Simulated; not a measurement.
**Scatterers in a linear Fe chain**

Aim: how strongly do single defects scatter electrons in this chain?

Method: DFT PBEsol, plane waves, PAW; relaxation of a chain's period, in the first sound run; inputs show where later runs differ.

### Step 1. The starting structure

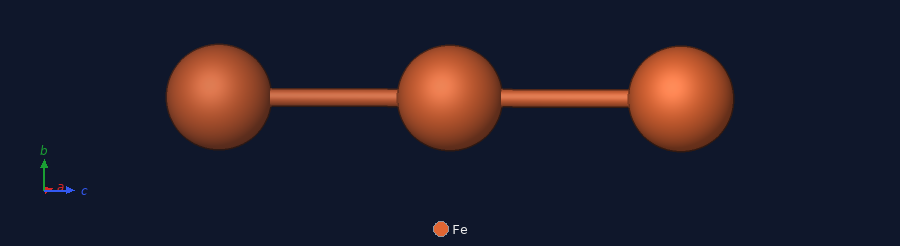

The starting structure, seen from the side, with the c axis across the page (iron orange). 1×1×2 cells are drawn. Some periodic images of atoms are drawn too.

The cell holds 1 atom: 1 Fe. Its edges and angles: a = 7.500 Å, b = 7.500 Å, c = 2.455 Å, α = 90.0°, β = 90.0°, γ = 90.0°. Vacuum lies along a and b. The structure's axis is c.

### Step 2. The relaxed wire

Band widths follow the bond lengths, so the chain is relaxed first. The atoms and the third cell vector are free; the box across stays fixed as vacuum. Moments are seeded so that a magnetic state can form if it lies lower. A Fermi-Dirac smearing is set since the result may be a metal. The pressure printed is a third of the stress's trace over the whole box, vacuum included; only the stress along the axis is relaxed.

Contents of input.yaml:

```yaml
crystal:
  lattice:
    - [7.5, 0.0, 0.0]
    - [0.0, 7.5, 0.0]
    - [0.0, 0.0, 2.4552]
  atoms:
    - { symbol: Fe, position: [0.5, 0.5, 0.0], spin: 3.0 }
magnetization:
  spin_polarized: true
kpoints:
  mp_grid: { grid: [1, 1, 33] }
scf:
  occupations: { method: fermi_dirac, width: 0.05 }
hamiltonian:
  xc: pbesol
relax:
  cell: { fix: [a, b, alpha, beta, gamma] }
  max_steps: 60
```

Launch:

```sh
> dft run input.yaml --threads 4 --pin off --max-ram 8192MiB --backend cpu --events-out ev --progress --plain --runs-dir out
```

Numbers of over 12 decimals in the logs are rounded to 6 here.

Log:

```text
Engine: dft, aarch64-unknown-linux-gnu
Pseudopotentials: kind: paw
Pseudopotential: Fe, paw, valence charge 16, recommended cutoff 420 eV (normal), Fe.paw
Functional definition: PBEsol
  exchange = pbesol_x
  correlation = pbesol_c
Crystal: 1 atoms, lattice volume = 138.105 Å³
Basis set: ecut = 420 eV, 2681 PW (Γ), exchange–correlation on 108×108×36 points (8 copies of the dense FFT grid, shifted against one another)
Bands: 14, of which v1, the nominal top of the filled ones, is band 8 counted from 1 (7 counted from 0)
Symmetry: 16 space group operations
Space group: P4/mmm (ITA 123), of the structure as read, at distance tolerance 5.2e-5 Å
Magnetic group: BNS 123.339 (UNI 999), of the structure as read, at distance tolerance 5.2e-5 Å
k-points: 17 of 33
Non-local potential: Fe, projectors of the file, l = 0: 3, l = 1: 2, l = 2: 3, l = 3: 1
PAW form: soft (Blöchl's): semilocal exchange-correlation on the pseudo side does not see the compensation charge
PAW frozen core: Fe, regenerated for the run's functional, and the local potential with it (the file was generated under x = pbe(κ = 0.804, μ = 0.219515), c = pbe(β = 0.066725))
PAW one-centre angular grid: Fe, 590 points (default); XC on 64 Gauss nodes
Initial density: superposition of atomic densities (neutral atoms: chi_scale 0, normalization atom)
Starting moments: Σ|m| = 3 μB on 1 of 1 site
Initial wavefunctions: pseudopotential atomic-orbital guess
Functional: x = pbesol(κ = 0.804, μ = 0.123457), c = pbesol(β = 0.046)
SCF iter   1: F=—  HF=-4444.328468 eV  |F-HF|=—  |Δ(HF+E_count)|=         —  Δρ=2.69e-2 (↑2.69e-2 ↓1.82e-2)  dr2=1.14e0  dr2_m=4.61e-1  M=3.473 μB ∫|m|=3.478 μB  β_m=0.30  ethr=3.10e-3  ⟨swp⟩=5.4  Hψ=2723  notcnv=0
Mixer restart at iter 1: flushing history
preconditioner: auto → LDOS  [metal: Δε(μ)=0.013 eV  Ē_g=5.787 eV  σ=0.050 eV  W_gap=0.06  n_scr=20 (ndim 8)  ℏωp=8.9 eV  f_vac=0.670  D(μ)=4.91/eV (n_scr^D=28)]
spin=Collinear: LDOS preconditioning applied to the charge; magnetization (m = ρ↑ − ρ↓) channel mixes plain (no charge-response kernel on spin).
SCF iter   2: F=—  HF=-4444.627892 eV  |F-HF|=—  |Δ(HF+E_count)|=   2.99e-1  Δρ=1.55e-2 (↑1.55e-2 ↓1.44e-2)  dr2=3.79e-1  dr2_m=2.30e-1  M=3.491 μB ∫|m|=3.498 μB  β_m=0.55  ethr=3.10e-3  ⟨swp⟩=2.9  Hψ=1070  notcnv=0  defer=5
SCF iter   3: F=—  HF=-4444.998391 eV  |F-HF|=—  |Δ(HF+E_count)|=   3.70e-1  Δρ=3.10e-3 (↑3.10e-3 ↓2.55e-3)  dr2=1.29e-2  dr2_m=6.03e-3  M=3.422 μB ∫|m|=3.441 μB  β_m=0.57  ethr=2.37e-3  ⟨swp⟩=3.1  Hψ=892  notcnv=0  defer=5
SCF iter   4: F=—  HF=-4445.031806 eV  |F-HF|=—  |Δ(HF+E_count)|=         —  Δρ=2.09e-3 (↑1.04e-3 ↓2.09e-3)  dr2=2.47e-3  dr2_m=1.68e-3  M=3.410 μB ∫|m|=3.432 μB  β_m=0.57  ethr=8.07e-5  ⟨swp⟩=3.0  Hψ=1062  notcnv=0  defer=5
Mixer restart at iter 4: flushing history
SCF iter   5: F=—  HF=-4445.037308 eV  |F-HF|=—  |Δ(HF+E_count)|=   5.50e-3  Δρ=1.79e-3 (↑5.30e-4 ↓1.79e-3)  dr2=9.34e-4  dr2_m=1.20e-3  M=3.401 μB ∫|m|=3.424 μB  β_m=0.60  ethr=1.54e-5  ⟨swp⟩=2.3  Hψ=777  notcnv=0  defer=5
SCF iter   6: F=—  HF=-4445.041341 eV  |F-HF|=—  |Δ(HF+E_count)|=   4.03e-3  Δρ=6.43e-4 (↑3.32e-4 ↓6.43e-4)  dr2=2.86e-4  dr2_m=1.48e-4  M=3.397 μB ∫|m|=3.420 μB  β_m=0.78  ethr=5.84e-6  ⟨swp⟩=2.3  Hψ=915  notcnv=0  defer=5
SCF iter   7: F=—  HF=-4445.041546 eV  |F-HF|=—  |Δ(HF+E_count)|=   2.05e-4  Δρ=4.71e-4 (↑2.55e-4 ↓4.71e-4)  dr2=2.15e-4  dr2_m=7.37e-5  M=3.396 μB ∫|m|=3.418 μB  β_m=0.86  ethr=1.78e-6  ⟨swp⟩=2.0  Hψ=963  notcnv=0  defer=5
SCF iter   8: F=—  HF=-4445.041594 eV  |F-HF|=—  |Δ(HF+E_count)|=   4.85e-5  Δρ=1.49e-4 (↑7.59e-5 ↓1.49e-4)  dr2=7.21e-6  dr2_m=1.18e-5  M=3.396 μB ∫|m|=3.419 μB  β_m=0.86  ethr=1.34e-6  ⟨swp⟩=2.5  Hψ=815  notcnv=0  defer=5
SCF iter   9: F=—  HF=-4445.041614 eV  |F-HF|=—  |Δ(HF+E_count)|=   1.96e-5  Δρ=1.60e-4 (↑2.59e-5 ↓1.60e-4)  dr2=5.25e-6  dr2_m=9.30e-6  M=3.396 μB ∫|m|=3.419 μB  β_m=0.93  ethr=4.51e-8  ⟨swp⟩=2.5  Hψ=803  notcnv=0  defer=5
SCF iter  10: F=—  HF=-4445.041629 eV  |F-HF|=—  |Δ(HF+E_count)|=   1.52e-5  Δρ=9.24e-5 (↑9.62e-6 ↓9.24e-5)  dr2=1.85e-6  dr2_m=2.90e-6  M=3.396 μB ∫|m|=3.419 μB  β_m=0.97  ethr=3.28e-8  ⟨swp⟩=2.6  Hψ=823  notcnv=0  defer=5
SCF iter  11: F=—  HF=-4445.041634 eV  |F-HF|=—  |Δ(HF+E_count)|=   4.61e-6  Δρ=1.49e-5 (↑1.89e-6 ↓1.49e-5)  dr2=4.72e-8  dr2_m=7.62e-8  M=3.396 μB ∫|m|=3.419 μB  β_m=0.88  ethr=1.16e-8  ⟨swp⟩=2.0  Hψ=846  notcnv=0  defer=5
SCF iter  12: F=—  HF=-4445.041634 eV  |F-HF|=—  |Δ(HF+E_count)|=   1.21e-7  Δρ=2.16e-6 (↑2.16e-6 ↓1.91e-6)  dr2=1.33e-8  dr2_m=8.77e-10  M=3.396 μB ∫|m|=3.419 μB  β_m=0.78  ethr=2.95e-10  ⟨swp⟩=2.0  Hψ=723  notcnv=0  defer=5
SCF iter  13: F=-4445.041634 eV  HF=-4445.041634 eV  |F-HF|=1.27e-11  |Δ(HF+E_count)|=   6.87e-9  Δρ=4.98e-7 (↑3.16e-7 ↓4.98e-7)  dr2=5.75e-10  dr2_m=3.30e-11  M=3.396 μB ∫|m|=3.419 μB  ethr=8.34e-11  ⟨swp⟩=2.0  Hψ=1391  notcnv=0
SCF 1 converged in 13 iterations: F = -4445.041634 eV  dr2 = 5.75e-10
  greatest PAW one-centre occupation: 1.004 electrons in one spin orbital (limit 2), on the Fe atom at site 0 (counted from 0), in its partial waves of l = 1
relax step   1: F+E_penalty+E_count = -4445.04163372 eV  Δ(F+E_penalty+E_count) = +0.000e0 eV  max|allowed force component| = 0.000e0 eV/Å  Δτ_max = 0.0000 Å  P = -1.117 GPa  Ω = 138.105 Å³  fix = [a, b, alpha, beta, gamma]  reactions: a -0.172, b -0.172 GPa  (13 SCF iters, dr2 threshold 1.00e-7 eV, accepted)
Crystal: 1 atoms, lattice volume = 133.004 Å³
Basis set: ecut = 420 eV, 2583 PW (Γ), exchange–correlation on 108×108×36 points (8 copies of the dense FFT grid, shifted against one another)
Initial density: handed on by an earlier stage of this run
Starting moments: Σ|m| = 3 μB on 1 of 1 site; this step starts from the density that it was given
Initial wavefunctions: those handed on with the density
iter 1 solved again at ethr=4.82e-5 eV; its pass at ethr=3.10e-3 eV (dr2=7.72e-3 eV) is discarded
SCF iter   1: F=—  HF=-4445.123838 eV  |F-HF|=—  |Δ(HF+E_count)|=         —  Δρ=2.35e-3 (↑1.36e-3 ↓2.35e-3)  dr2=9.29e-3  dr2_m=1.11e-3  M=3.393 μB ∫|m|=3.412 μB  β_m=0.30  ethr=4.82e-5  ⟨swp⟩=2.0  Hψ=3260  notcnv=0
preconditioner: auto → LDOS  [metal: Δε(μ)=0.049 eV  Ē_g=5.939 eV  σ=0.050 eV  W_gap=0.24  n_scr=20 (ndim 8)  ℏωp=9.1 eV  f_vac=0.700  D(μ)=2.40/eV (n_scr^D=12)]
spin=Collinear: LDOS preconditioning applied to the charge; magnetization (m = ρ↑ − ρ↓) channel mixes plain (no charge-response kernel on spin).
[...]
SCF iter   5: F=—  HF=-4445.175235 eV  |F-HF|=—  |Δ(HF+E_count)|=   4.51e-5  Δρ=4.81e-5 (↑2.43e-5 ↓4.81e-5)  dr2=8.40e-7  dr2_m=1.17e-6  M=3.306 μB ∫|m|=3.323 μB  β_m=0.88  ethr=7.53e-7  ⟨swp⟩=2.3  Hψ=846  notcnv=0
SCF iter   6: F=—  HF=-4445.175237 eV  |F-HF|=—  |Δ(HF+E_count)|=   1.71e-6  Δρ=1.90e-5 (↑1.81e-5 ↓1.90e-5)  dr2=3.42e-7  dr2_m=2.68e-7  M=3.306 μB ∫|m|=3.323 μB  β_m=0.94  ethr=5.25e-9  ⟨swp⟩=2.5  Hψ=954  notcnv=0
SCF iter   7: F=—  HF=-4445.175238 eV  |F-HF|=—  |Δ(HF+E_count)|=   4.64e-7  Δρ=7.90e-6 (↑2.17e-6 ↓7.90e-6)  dr2=4.98e-8  dr2_m=1.67e-8  M=3.305 μB ∫|m|=3.322 μB  β_m=0.97  ethr=2.13e-9  ⟨swp⟩=2.7  Hψ=714  notcnv=0
SCF iter   8: F=-4445.175238 eV  HF=-4445.175238 eV  |F-HF|=1.90e-9  |Δ(HF+E_count)|=   9.34e-9  Δρ=1.18e-6 (↑1.18e-6 ↓4.29e-7)  dr2=2.68e-9  dr2_m=5.02e-10  M=3.305 μB ∫|m|=3.322 μB  ethr=3.11e-10  ⟨swp⟩=3.0  Hψ=1860  notcnv=0
SCF 3 converged in 8 iterations: F = -4445.175238 eV  dr2 = 2.68e-9
relax step   3: F+E_penalty+E_count = -4445.17523762 eV  Δ(F+E_penalty+E_count) = -5.293e-2 eV  max|allowed force component| = 0.000e0 eV/Å  Δτ_max = 0.0000 Å  P = -0.255 GPa  Ω = 126.271 Å³  energy of the carried Pulay correction = +6.076e-4 eV  fix = [a, b, alpha, beta, gamma]  reactions: a -0.173, b -0.173 GPa  (8 SCF iters, dr2 threshold 1.00e-7 eV, accepted)
[...]
relax step   4: F+E_penalty+E_count = -4445.17658353 eV  Δ(F+E_penalty+E_count) = -1.346e-3 eV  max|allowed force component| = 0.000e0 eV/Å  Δτ_max = 0.0000 Å  P = -0.035 GPa  Ω = 124.492 Å³  energy of the carried Pulay correction = +7.024e-4 eV  fix = [a, b, alpha, beta, gamma]  reactions: a -0.172, b -0.172 GPa  (7 SCF iters, dr2 threshold 1.00e-7 eV, accepted)
[...]
relax step   5: F+E_penalty+E_count = -4445.17696747 eV  Δ(F+E_penalty+E_count) = -3.839e-4 eV  max|allowed force component| = 0.000e0 eV/Å  Δτ_max = 0.0000 Å  P = -0.115 GPa  Ω = 125.056 Å³  energy of the carried Pulay correction = +6.722e-4 eV  fix = [a, b, alpha, beta, gamma]  reactions: a -0.172, b -0.172 GPa  (6 SCF iters, dr2 threshold 1.00e-7 eV, accepted)
Basis set: ecut = 420 eV, 2463 PW (Γ), exchange–correlation on 108×108×30 points (8 copies of the dense FFT grid, shifted against one another)
Initial wavefunctions: pseudopotential atomic-orbital guess (no wavefunctions were taken with the density)
iter 1 solved again at ethr=1.39e-7 eV; its pass at ethr=3.10e-3 eV (dr2=2.22e-5 eV) is discarded
SCF iter   1: F=—  HF=-4445.176359 eV  |F-HF|=—  |Δ(HF+E_count)|=         —  Δρ=5.06e-5 (↑3.92e-5 ↓5.06e-5)  dr2=5.06e-6  dr2_m=1.19e-7  M=3.284 μB ∫|m|=3.301 μB  β_m=0.65  ethr=1.39e-7  ⟨swp⟩=3.1  Hψ=3961  notcnv=0
preconditioner: auto → LDOS  [metal: Δε(μ)=0.064 eV  Ē_g=6.216 eV  σ=0.050 eV  W_gap=0.30  n_scr=8 (ndim 8)  ℏωp=9.4 eV  f_vac=0.705  D(μ)=1.88/eV (n_scr^D=8)]
spin=Collinear: LDOS preconditioning applied to the charge; magnetization (m = ρ↑ − ρ↓) channel mixes plain (no charge-response kernel on spin).
SCF iter   2: F=—  HF=-4445.176361 eV  |F-HF|=—  |Δ(HF+E_count)|=   2.58e-6  Δρ=4.38e-5 (↑4.38e-5 ↓2.32e-5)  dr2=4.11e-6  dr2_m=1.81e-7  M=3.283 μB ∫|m|=3.301 μB  β_m=0.58  ethr=3.16e-8  ⟨swp⟩=2.5  Hψ=804  notcnv=0
SCF iter   3: F=—  HF=-4445.176361 eV  |F-HF|=—  |Δ(HF+E_count)|=   7.50e-7  Δρ=1.02e-5 (↑1.02e-5 ↓9.83e-6)  dr2=2.04e-7  dr2_m=4.39e-8  M=3.283 μB ∫|m|=3.301 μB  β_m=0.60  ethr=2.57e-8  ⟨swp⟩=2.0  Hψ=594  notcnv=0
SCF iter   4: F=—  HF=-4445.176360 eV  |F-HF|=—  |Δ(HF+E_count)|=   5.53e-7  Δρ=7.80e-6 (↑7.80e-6 ↓3.58e-6)  dr2=1.22e-7  dr2_m=1.31e-8  M=3.283 μB ∫|m|=3.301 μB  β_m=0.69  ethr=1.27e-9  ⟨swp⟩=2.4  Hψ=896  notcnv=0
SCF iter   5: F=—  HF=-4445.176360 eV  |F-HF|=—  |Δ(HF+E_count)|=   1.88e-7  Δρ=2.02e-6 (↑2.02e-6 ↓1.71e-6)  dr2=2.11e-9  dr2_m=2.81e-9  M=3.283 μB ∫|m|=3.301 μB  β_m=0.84  ethr=7.65e-10  ⟨swp⟩=2.0  Hψ=689  notcnv=0
SCF iter   6: F=—  HF=-4445.176360 eV  |F-HF|=—  |Δ(HF+E_count)|=   9.02e-9  Δρ=7.51e-7 (↑7.51e-7 ↓4.77e-7)  dr2=7.60e-10  dr2_m=2.29e-10  M=3.283 μB ∫|m|=3.301 μB  β_m=0.72  ethr=1.32e-11  ⟨swp⟩=2.3  Hψ=738  notcnv=0
SCF iter   7: F=—  HF=-4445.176360 eV  |F-HF|=—  |Δ(HF+E_count)|=   3.60e-9  Δρ=1.52e-7 (↑1.52e-7 ↓9.81e-8)  dr2=3.21e-11  dr2_m=9.53e-12  M=3.283 μB ∫|m|=3.301 μB  β_m=0.86  ethr=4.75e-12  ⟨swp⟩=2.4  Hψ=607  notcnv=0
SCF iter   8: F=—  HF=-4445.176360 eV  |F-HF|=—  |Δ(HF+E_count)|=  2.99e-10  Δρ=2.14e-8 (↑1.21e-8 ↓2.14e-8)  dr2=2.74e-13  dr2_m=1.94e-13  M=3.283 μB ∫|m|=3.301 μB  β_m=0.93  ethr=1.00e-12  ⟨swp⟩=1.9  Hψ=525  notcnv=0
SCF iter   9: F=-4445.176360 eV  HF=-4445.176360 eV  |F-HF|=0.00e0  |Δ(HF+E_count)|=  2.27e-11  Δρ=7.58e-9 (↑6.34e-9 ↓7.58e-9)  dr2=1.29e-13  dr2_m=1.29e-14  M=3.283 μB ∫|m|=3.301 μB  ethr=1.00e-12  ⟨swp⟩=3.8  Hψ=1654  notcnv=0
SCF 6 converged in 9 iterations: F = -4445.176360 eV  dr2 = 1.29e-13
relax step   6: F+E_penalty+E_count = -4445.17636031 eV  Δ(F+E_penalty+E_count) = +6.072e-4 eV  max|allowed force component| = 0.000e0 eV/Å  Δτ_max = 0.0000 Å  P = -0.114 GPa  Ω = 125.056 Å³  fix = [a, b, alpha, beta, gamma]  reactions: a -0.171, b -0.171 GPa  stress off target by 9.07e-4 GPa on what of the cell is left free  SCF on the basis re-selected at this cell (its energy is not comparable with the rows above)  (9 SCF iters)
basis re-selected at this cell: Δ(F+E_penalty+E_count) = +6.072e-4 eV, ΔP = +0.001 GPa vs the last step (what re-selecting the basis moved, of the pressure what is left beyond the Pulay correction that the steps carried, after the strain that the cell walked since its last selection, with what the two solves' SCF thresholds leave and, on support functions, any second-order correction that the steps lacked; it is no measure of the basis error at this ecutwfc). The dense FFT grid was sized anew with the basis: this SCF ran on 54×54×15 points, the steps before it on 54×54×18, so part of this shift can come from that change (see relax.cell in the input reference). [rest of the remark cut]
SCF converged after 9 iterations
Magnetization: 3.2832 μB (9.6416 up, 6.3584 down)
Absolute magnetization: 3.3007 μB (∫|ρ↑−ρ↓|, with the PAW one-centre terms)
Spin contamination: 0.0195 ħ² per cell (⟨S²⟩ above its minimum at these occupations)
Per-site moments (μB) at R_I (Å): [(2.907360, 0.917081)]
Free energy (F): -4445.176360 eV
Harris-Foulkes:  -4445.176360 eV  (|F-HF|=0.00e0)
Internal energy: -4445.159751 eV  (E = F + TS)
E sigma→0 (E₀):  -4445.168055 eV
Entropy (-TS):   -0.016610 eV (-16.610 meV/atom)
Fermi energy:    -1.908611 eV
--- Per-component energies (eV) ---
  E_band       = -538.481648
  E_kinetic    = 346.792655
  E_local      = -5777.844524  (includes V_loc(G=0)·N_el)
  E_nonlocal   = 230.822867
  E_hartree    = 2558.295260
  E_xc         = -111.801032
  E_vxc        = -144.297268  (∫ρ·V_xc dr)
  E_paw        = -1342.542733  (= ΣΔE_a)
  E_vpaw       = -310.546767  (= ΣTr[D̂ρ^β])
  E_aug_tail   = 0.000839  (compensation charges beyond the density's cutoff)
  E_ewald      = -349.062283
  E_core_change = 0.179202  (= ΣΔE_core)
  E_smearing   = -0.016610  (= −TS)
  E_closure    = 0.000000  (closes the sum)
  Σ components = -4445.176360   (vs F -4445.176360, Δ=0.00e0)
--- Forces (eV/Å), atoms counted from 1 ---
  atom   1  Fe     0.00000000     0.00000000     0.00000000
  max |Σ_I F_I| component: 0.00e0 eV/Å
--- Stress (GPa, compression-positive) ---
       -0.170731       0.000000       0.000000
        0.000000      -0.170731       0.000000
        0.000000       0.000000       0.000907
  P = ⅓ Tr σ = -0.1135 GPa (-1.135 kbar)
--- Relaxed structure (5 steps of the walk, 5 accepted, 1 SCFs on fresh bases) ---
  F+E_penalty+E_count = -4445.17636031 eV   max|allowed force component| = 0.000e0 eV/Å   (the final SCF, on the basis selected at the relaxed cell)
  cell:  # Å, volume = 125.0565 Å³
    - [7.5, 0.0, 0.0]
    - [0.0, 7.5, 0.0]
    - [0.0, 0.0, 2.223226]
  atoms:
    - { symbol: Fe, position: [0.5, 0.5, 0.0] }
```

Elapsed: 9.3 s, on 4 threads of Arm Neoverse V2, shared host; peak memory 0.47 GiB; 23 s of CPU time.

The steps of the relaxation:

```csv
step,energy less that of the first step (eV),largest force component (eV/Å),pressure (GPa),volume (Å³)
1,0.0000,0.0000,-1.12,138.10
2,-0.0807,0.0000,-0.78,133.00
3,-0.1336,0.0000,-0.25,126.27
4,-0.1349,0.0000,-0.04,124.49
5,-0.1353,0.0000,-0.11,125.06
6*,-0.1347,0.0000,-0.11,125.06
```

Relaxation steps marked * repeat the geometry before them on a plane-wave basis chosen anew for their cell, so energy and pressure can jump there.

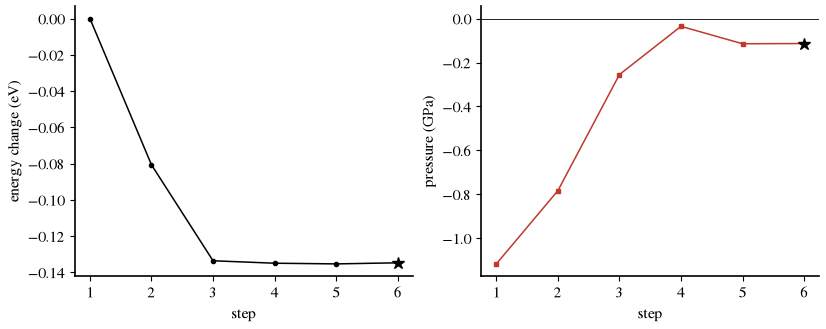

Energy and pressure along the relaxation. Stars mark steps on a basis chosen anew.

```csv
cell as run,before,after,change
c (Å),2.455,2.223,-9.4 %
```

The relaxed structure:

```xyz
1
Lattice="7.5000 0.0000 0.0000 0.0000 7.5000 0.0000 0.0000 0.0000 2.2232" Properties=species:S:1:pos:R:3
Fe    3.7500    3.7500    0.0000
```

Numbers from this step:

| Item | Value |
| --- | --- |
| energy at zero smearing | -4445.1681 eV |
| total moment | 3.283 μB |
| absolute moment | 3.301 μB |
| cell length along the wire | 2.223 Å |

Site moment by atom:

```csv
atom,site moment (μB)
Fe1,2.91
```

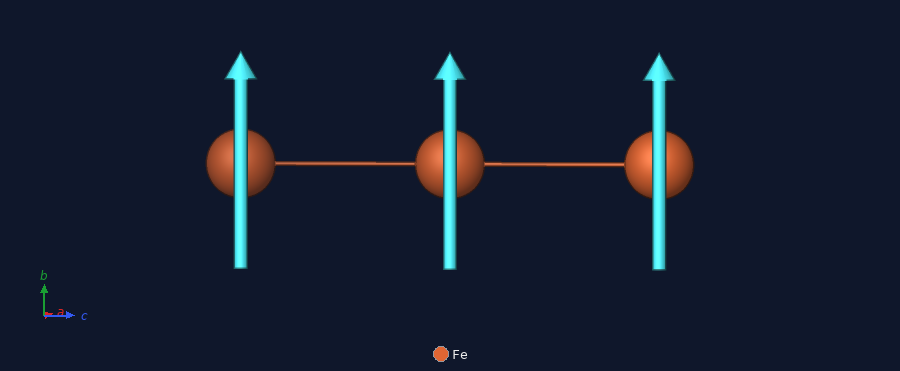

Site moment as arrows, the longest 2.91 μB. Up and down stand for the sign. Arrows give size and sign along the axis of quantisation, drawn up and down the page. 1×1×2 cells are drawn. Some periodic images of atoms are drawn too.

The cell's length comes to 2.223 Å with an absolute moment of 3.30 μB a cell.

(Part 1 of 6 ends here.)

[Logs are printed without paths, hosts, clocks, repeated set-up lines and the standing remarks that a program may print on its own settings, such as how far it seeks lower states.]

[Hosts, paths, dates, database ids (printed as entryN), source tags and the programs' standing remarks are cut or masked in the printed files.]
